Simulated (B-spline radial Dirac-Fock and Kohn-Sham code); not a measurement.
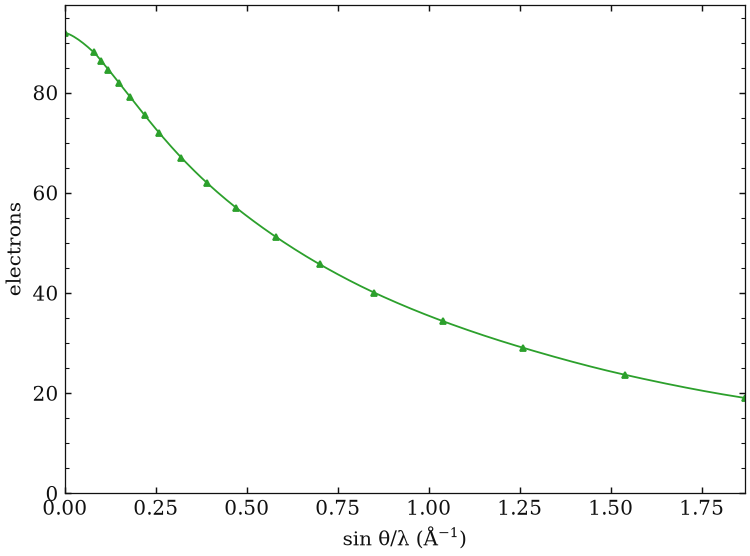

Figure. The X-ray form factor f against sin θ/λ. Species: neutral uranium in the configuration [Rn] 5f4 6d1 7s1, which is not the ground configuration. Method: the spherical Dirac–Fock density (average of configuration) (computed with a B-spline radial code).

f starts at 92, the number of electrons, falls to half near sin θ/λ = 0.69 Å⁻¹, and is 57.1 at sin θ/λ = 0.47 Å⁻¹ and 34.4 at sin θ/λ = 1.04 Å⁻¹. The initial fall is set by Σ⟨r²⟩ = 105 bohr².
